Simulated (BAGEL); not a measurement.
**CH5BOSi (SMILES B[SiH2]C=O): a chain of runs**

Wanted: a single-point energy (HF/cc-pVDZ), then the energy (NEVPT2(2,2)/cc-pVDZ), then a single-point energy (CASPT2(2,2)/cc-pVDZ) of CH5BOSi. 

Program for the calculation: BAGEL 1.2.2.

**1. The structure to begin with**

The species is CH5BOSi (9 atoms), meant as a singlet with charge 0. As SMILES, `B[SiH2]C=O`. The B1–Si2 distance was set to 2.708 Å, away from the relaxed value.

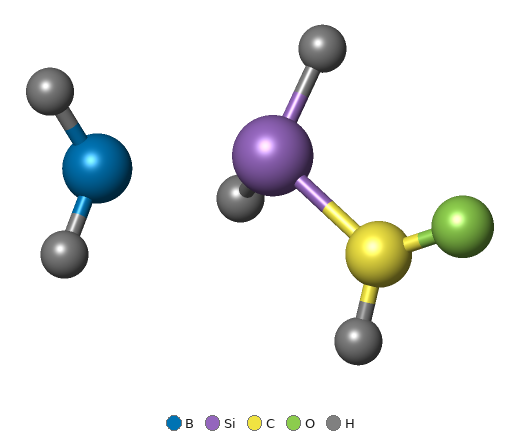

Viewed from a chosen angle; boron blue, silicon purple, carbon yellow, oxygen green, hydrogen grey.

**2. A single-point energy at HF/cc-pVDZ (density fitting with svp-jkfit) (run 1)**

Input file calc.json:

```json
{ "bagel" : [

{
  "title" : "molecule",
  "basis" : "cc-pvdz.json",
  "df_basis" : "svp-jkfit",
  "angstrom" : true,
  "geometry" : [
    { "atom" : "B", "xyz" : [   -1.496384,    1.219579,   -1.313397 ] },
    { "atom" : "Si", "xyz" : [    0.610800,   -0.206000,   -0.386500 ] },
    { "atom" : "C", "xyz" : [    0.330600,   -0.553700,    1.494500 ] },
    { "atom" : "O", "xyz" : [    1.022800,   -0.098400,    2.365800 ] },
    { "atom" : "H", "xyz" : [   -2.603884,    0.887779,   -1.007297 ] },
    { "atom" : "H", "xyz" : [   -1.375084,    2.168979,   -2.027197 ] },
    { "atom" : "H", "xyz" : [    1.958100,    0.387600,   -0.570700 ] },
    { "atom" : "H", "xyz" : [    0.542000,   -1.540900,   -1.055900 ] },
    { "atom" : "H", "xyz" : [   -0.539200,   -1.202400,    1.762900 ] }
  ]
},
{
  "title" : "hf"
},
{
  "title" : "print",
  "file" : "orbitals.molden",
  "orbitals" : true
}

]}
```

The basis set cc-pVDZ is read from a file made from the Basis Set Exchange's data (not shown).

Run with:

```console
$ BAGEL_NUM_THREADS=1 BAGEL calc.json > calc.out
```

Log:

```text
* using 1 threads per process

  ===============================================================
  ===============================================================

  *** Geometry ***

  { "atom" : "B", "xyz" : [     -2.827756,      2.304670,     -2.481961 ] },
  { "atom" : "Si", "xyz" : [      1.154245,     -0.389284,     -0.730379 ] },
  { "atom" : "C", "xyz" : [      0.624743,     -1.046341,      2.824196 ] },
  { "atom" : "O", "xyz" : [      1.932812,     -0.185949,      4.470714 ] },
  { "atom" : "H", "xyz" : [     -4.920628,      1.677659,     -1.903515 ] },
  { "atom" : "H", "xyz" : [     -2.598532,      4.098776,     -3.830847 ] },
  { "atom" : "H", "xyz" : [      3.700273,      0.732458,     -1.078467 ] },
  { "atom" : "H", "xyz" : [      1.024232,     -2.911879,     -1.995362 ] },
  { "atom" : "H", "xyz" : [     -1.018940,     -2.272207,      3.331398 ] },

  Number of auxiliary basis functions:      445

  Since a DF basis is specified, we compute 2- and 3-index integrals:
    o Being stored without compression. Storage requirement is 0.026 GB

  Number of basis functions:       85
  Number of electrons      :       38

    * METHOD: MOLECULE                             0.21

  *** RHF ***

  === Nuclear Repulsion ===
   125.7307961261

      * DIIS with orbital gradients will be used.

  === RHF iteration (cc-pvdz.json) ===
      0       -428.95425037          0.01381041           0.06
      1       -429.06001834          0.01150724           0.06
      2       -429.14275688          0.00195229           0.06
      3       -429.14704556          0.00062633           0.06
      4       -429.14743342          0.00020874           0.06
      5       -429.14751789          0.00008028           0.06
      6       -429.14753177          0.00002321           0.06
      7       -429.14753275          0.00000867           0.06
      8       -429.14753291          0.00000335           0.06
      9       -429.14753295          0.00000181           0.06
     10       -429.14753296          0.00000096           0.06
     11       -429.14753296          0.00000045           0.06
     12       -429.14753297          0.00000013           0.06
     13       -429.14753297          0.00000005           0.06
     14       -429.14753297          0.00000002           0.06
     15       -429.14753297          0.00000001           0.06
     16       -429.14753297          0.00000001           0.06
    * SCF iteration converged.

    * Permanent dipole moment:
           (    0.721735,     0.097581,     0.931719) a.u.

    * METHOD: HF                                   1.22

    * METHOD: PRINT                                0.02

  ===============================================================
```

Wall time 1.6 s (1 thread of Arm Neoverse V1, shared host); peak memory 0.15 GiB.

**3. The energy at NEVPT2(2,2)/cc-pVDZ (density fitting with svp-jkfit) (run 2)**

calc.json, as its differences from that of step 2:

```diff
@@ -6,3 +6,3 @@
   "df_basis" : "svp-jkfit",
-  "angstrom" : true,
+  "angstrom" : "true",
   "geometry" : [
@@ -23,5 +23,15 @@
 {
+  "title" : "nevpt2",
+  "nstate" : 1,
+  "nact" : 2,
+  "nclosed" : 18,
+  "active" : [19, 21],
+  "maxiter" : 200,
+  "natocc" : "true",
+  "ncore" : 8
+},
+{
   "title" : "print",
   "file" : "orbitals.molden",
-  "orbitals" : true
+  "orbitals" : "true"
 }
```

The basis set cc-pVDZ is read from a file made from the Basis Set Exchange's data (not shown).

Run with:

```console
$ BAGEL_NUM_THREADS=1 BAGEL calc.json > calc.out
```

Log:

```text
* using 1 threads per process

  ===============================================================
  ===============================================================

  *** Geometry ***

  { "atom" : "B", "xyz" : [     -2.827756,      2.304670,     -2.481961 ] },
  { "atom" : "Si", "xyz" : [      1.154245,     -0.389284,     -0.730379 ] },
  { "atom" : "C", "xyz" : [      0.624743,     -1.046341,      2.824196 ] },
[... 5 lines of this table left out ...]
  { "atom" : "H", "xyz" : [     -1.018940,     -2.272207,      3.331398 ] },

  Number of auxiliary basis functions:      445

  Since a DF basis is specified, we compute 2- and 3-index integrals:
    o Being stored without compression. Storage requirement is 0.026 GB

[... 18 lines left out ...]
    * SCF iteration converged.
[... 1 line left out ...]
    * Permanent dipole moment:
[... 28 lines left out ...]
    * Second-order optimization converged. *

     guess   0:   closed 1.                   open ..

  === FCI iteration ===

      0  0      -429.14669723     5.91e-02      0.00
      1  0      -429.16989249     3.47e-03      0.00
      2  0 *    -429.17000901     4.96e-16      0.00

     * ci vector, state   0, <S^2> = 0.0000
       2.     0.9810799314
       .2    -0.1936031205

  === DF-NEVPT2 calculation ===

    * 3-index integral transformation done
    * assembly done

      NEVPT2 correlation energy:   -0.4677291455      0.17

          (+0)     -0.4157643066
          (+0)'    -0.0108847643
          (+1)     -0.0086385133
          (+1)'    -0.0000000000
          (+2)     -0.0003494188
          (-1)     -0.0269928951
          (-1)'     0.0000000000
          (-2)     -0.0050992474

      NEVPT2 total energy:       -429.6377381543

    * METHOD: NEVPT2                               3.39

    * METHOD: PRINT                                0.02

  ===============================================================
```

Wall time 5.1 s (1 thread of Arm Neoverse V1, shared host); peak memory 0.15 GiB.

**4. The energy at CASPT2(2,2)/cc-pVDZ (density fitting with svp-jkfit) (run 3)**

Input file caspt2.json:

```json
{ "bagel" : [

{
  "title" : "molecule",
  "basis" : "cc-pvdz.json",
  "df_basis" : "svp-jkfit",
  "angstrom" : "true",
  "geometry" : [
    { "atom" : "B", "xyz" : [   -1.496384,    1.219579,   -1.313397 ] },
    { "atom" : "Si", "xyz" : [    0.610800,   -0.206000,   -0.386500 ] },
    { "atom" : "C", "xyz" : [    0.330600,   -0.553700,    1.494500 ] },
    { "atom" : "O", "xyz" : [    1.022800,   -0.098400,    2.365800 ] },
    { "atom" : "H", "xyz" : [   -2.603884,    0.887779,   -1.007297 ] },
    { "atom" : "H", "xyz" : [   -1.375084,    2.168979,   -2.027197 ] },
    { "atom" : "H", "xyz" : [    1.958100,    0.387600,   -0.570700 ] },
    { "atom" : "H", "xyz" : [    0.542000,   -1.540900,   -1.055900 ] },
    { "atom" : "H", "xyz" : [   -0.539200,   -1.202400,    1.762900 ] }
  ]
},
{ "title" : "hf" },
{ "title" : "casscf", "nstate" : 1, "nact" : 2, "nclosed" : 18, "active" : [19, 21], "maxiter" : 200, "natocc" : "true" },
{ "title" : "print", "file" : "orbitals.molden", "orbitals" : "true" },
{ "title" : "smith", "method" : "caspt2", "ms" : "true", "xms" : "true", "sssr" : "true", "shift" : 0.2, "shift_imag" : "true", "ncore" : 8 }

]}
```

The basis set cc-pVDZ is read from a file made from the Basis Set Exchange's data (not shown).

Run with:

```console
$ BAGEL_NUM_THREADS=1 BAGEL caspt2.json > caspt2.out
```

Log:

```text
* using 1 threads per process

  ===============================================================
  ===============================================================

  *** Geometry ***

  { "atom" : "B", "xyz" : [     -2.827756,      2.304670,     -2.481961 ] },
  { "atom" : "Si", "xyz" : [      1.154245,     -0.389284,     -0.730379 ] },
  { "atom" : "C", "xyz" : [      0.624743,     -1.046341,      2.824196 ] },
[... 5 lines of this table left out ...]
  { "atom" : "H", "xyz" : [     -1.018940,     -2.272207,      3.331398 ] },

  Number of auxiliary basis functions:      445

  Since a DF basis is specified, we compute 2- and 3-index integrals:
    o Being stored without compression. Storage requirement is 0.026 GB

[... 18 lines left out ...]
    * SCF iteration converged.
[... 1 line left out ...]
    * Permanent dipole moment:
[... 27 lines left out ...]
    * Second-order optimization converged. *
[... 9 lines left out ...]
     * ci vector, state   0, <S^2> = 0.0000
[... 16 lines left out ...]
    * Zeroth order energy : state  0       -0.6975885960
[... 4 lines left out ...]
       #      aibj      arbs      arbi      airj      risj      airs      arst      rist         Etot      error   time
[... 2 lines left out ...]
       0  -0.41439  -0.00651  -0.02768  -0.00940  -0.00050  -0.00953  -0.00000  -0.00000   -0.4679994  0.0009945   0.08
       1  -0.41454  -0.00657  -0.02777  -0.00949  -0.00052  -0.00968  -0.00000  -0.00000   -0.4685753  0.0001399   0.06
       2  -0.41455  -0.00657  -0.02777  -0.00950  -0.00052  -0.00969  -0.00000  -0.00000   -0.4685879  0.0000254   0.06
       3  -0.41455  -0.00657  -0.02777  -0.00949  -0.00052  -0.00969  -0.00000  -0.00000   -0.4685882  0.0000049   0.07
       4  -0.41455  -0.00657  -0.02777  -0.00949  -0.00052  -0.00969  -0.00000  -0.00000   -0.4685882  0.0000008   0.07

      ------------------------------------------------------------------------------------------------------------------

    * CASPT2 energy : state  0     -429.6415965338
        w/o shift correction       -429.6385972231
        reference weight              0.8551369636

    * METHOD: SMITH                                0.55

  ===============================================================
```

Wall time 5.4 s (1 thread of Arm Neoverse V1, shared host); peak memory 0.17 GiB.

**5. What came out**

```
                                quantity          value
         run 1, HF/cc-pVDZ: total energy  -429.14753 Eh
        run 1, HF/cc-pVDZ: dipole moment         3.01 D
          run 1, HF/cc-pVDZ: HOMO energy       -9.53 eV
          run 1, HF/cc-pVDZ: LUMO energy        1.16 eV
        run 1, HF/cc-pVDZ: HOMO–LUMO gap       10.69 eV
run 2, NEVPT2(2,2)/cc-pVDZ: total energy  -429.63774 Eh
run 3, CASPT2(2,2)/cc-pVDZ: total energy  -429.64160 Eh
```
